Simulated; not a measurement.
```sh
dft run in.yaml --threads 2 --pin off --events-out ev --progress --plain --max-ram 4352MiB
```

```yaml
crystal:
  periodic: [false, false, false]
  atoms:
    - {symbol: O, position_ang: [-0.671669, -0.791092, -0.122394]}
    - {symbol: Si, position_ang: [0.438467, 0.529438, 0.200505]}
    - {symbol: F, position_ang: [-0.477425, -2.245462, 0.012636]}
    - {symbol: H, position_ang: [-1.595894, -0.742470, -0.444616]}
    - {symbol: H, position_ang: [1.522707, -0.425185, 0.620354]}
basis:
  gaussian: {orbitals: def2-TZVPP}
total_charge: 1
hamiltonian: {xc: r2scan, dispersion: d4}
```

Describe the molecule in this file.

Formula FH₂OSi⁺. This geometry has Cs symmetry. All atoms lie on one plane. Coordination: 1 O trigonal planar; 1 Si bent.

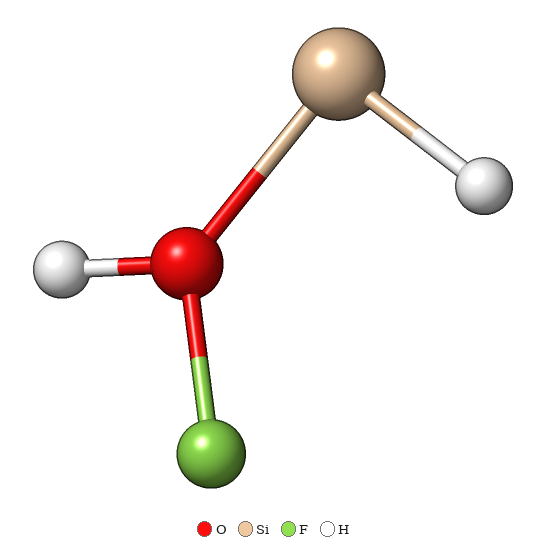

The r2SCAN-D4/def2-TZVPP run behind this (5 atoms in its input) took 2 s on 2 threads of Arm Neoverse V2. The host was shared with other jobs. The program was a development build.
